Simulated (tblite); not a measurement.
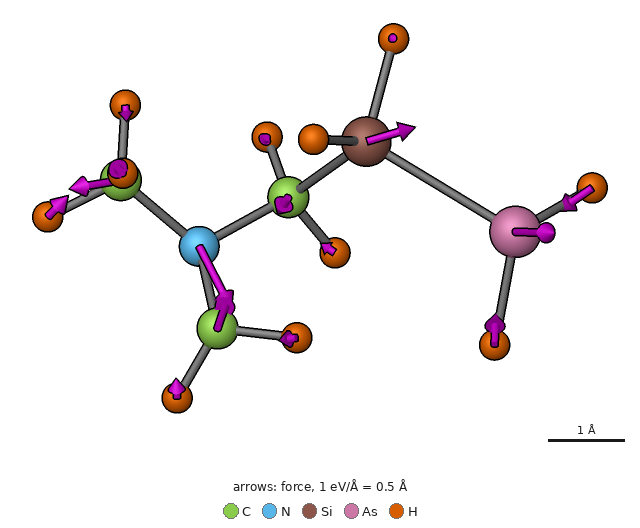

Starting geometry of C$_{3}$H$_{11}$AsNSi (multiplicity 2) with the computed forces as purple arrows. Style: ball-and-stick. Shown at a tilt.

Level of theory: GFN2-xTB geometry optimisation, gas phase in tblite. 

### What follows when this structure is relaxed?

It isn't relaxed: the largest force vector, on the As atom, is 2.26 eV/Å. The final displacements have little in common with the starting forces (cosine between the two patterns 0.13). The atom that moves furthest after the best rigid fit is an H atom (2.64 Å). By element the largest moves are H 2.64 Å, As 1.69 Å, C 0.80 Å, Si 0.59 Å, N 0.15 Å. Some distances before and after: As–C 4.164 → 2.639 Å, C–Si 1.866 → 1.938 Å, C–N 1.447 → 1.381 Å, As–H 1.560 → 1.495 Å. Bond angles that change, for instance: H–As–H 110.5° → 87.5°, Si–As–H 110.2° → 90.1°, Si–As–H 109.9° → 94.4°. Among other motions, groups turn about C–Si by about 80°, C–N by about 55°, C–N by about 30°. Over 151 geometry steps the energy falls by 173.5 kJ/mol. The run took 0.67 s on 1 thread of AMD EPYC 9R45 96-Core Processor (shared host).
